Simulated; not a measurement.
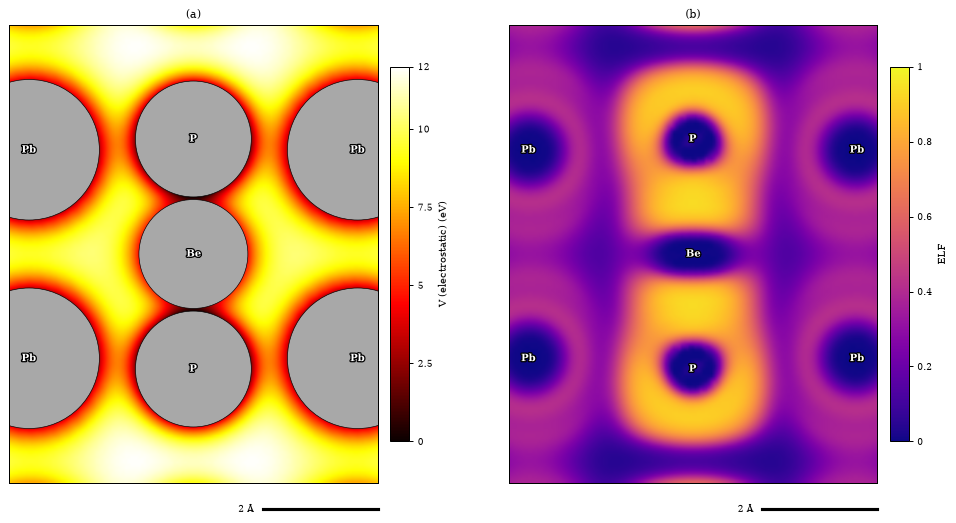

*BeP2Pb2. (a) electrostatic potential (local pseudopotential plus Hartree) felt by an electron; (b) electron localisation function on the (010) plane of the conventional cell. Grey discs cover the atomic cores in the potential map.*

Space group I4/mmm; a cell that goes back to a database of computed crystals (as listed there, or changed since), not necessarily the ambient phase; started from the CaSi2Ni2-139 prototype, which need not be the ambient phase.

Method: DFT, r2SCAN+rVV10, plane waves, PAW.

Core electrons are frozen (PAW), and the valence fields are smoothed inside the atomic spheres.

```cif
data_structure
_symmetry_space_group_name_H-M 'P 1'
_symmetry_Int_Tables_number 1
_cell_length_a 5.7191
_cell_length_b 5.7191
_cell_length_c 7.2588
_cell_angle_alpha 90.000
_cell_angle_beta 90.000
_cell_angle_gamma 90.000
_cell_volume 237.42
loop_
_atom_site_label
_atom_site_type_symbol
_atom_site_fract_x
_atom_site_fract_y
_atom_site_fract_z
_atom_site_occupancy
Be1 Be 0.00000 0.00000 0.00000 1
Be2 Be 0.50000 0.50000 0.50000 1
P1 P 0.00000 0.00000 0.72421 1
P2 P 0.50000 0.50000 0.22421 1
P3 P 0.00000 0.00000 0.27579 1
P4 P 0.50000 0.50000 0.77579 1
Pb1 Pb 0.00000 0.50000 0.25000 1
Pb2 Pb 0.50000 0.00000 0.75000 1
Pb3 Pb 0.50000 0.00000 0.25000 1
Pb4 Pb 0.00000 0.50000 0.75000 1
```

Question: Interpret the plot.

Answer:
- The section cuts through Be, P and Pb sites.
- Be–P (2.00 Å): the ELF peaks at about 0.95 between the atoms.
- P–Pb (2.87 Å): the ELF peaks at about 0.80 in the valence shell of P, 0.9 Å from its nucleus, and drops to about 0.30 between the two atoms.
- Outside the cores the potential energy rises away from the atoms and is highest about 1.9 Å from the nearest atoms; its zero is arbitrary.

Time and hardware: the r2SCAN+rVV10 relaxation behind this (5 atoms in its input) needed 69 s of wall time on 2 threads of AMD EPYC (Zen 3), with a peak memory of 0.92 GiB. Launch command: `dft run input.yaml --threads 2 --pin off --max-ram 2211MiB --backend cpu --events-out ev --progress --plain --runs-dir out`. The host was shared with other jobs. The program was a development build.
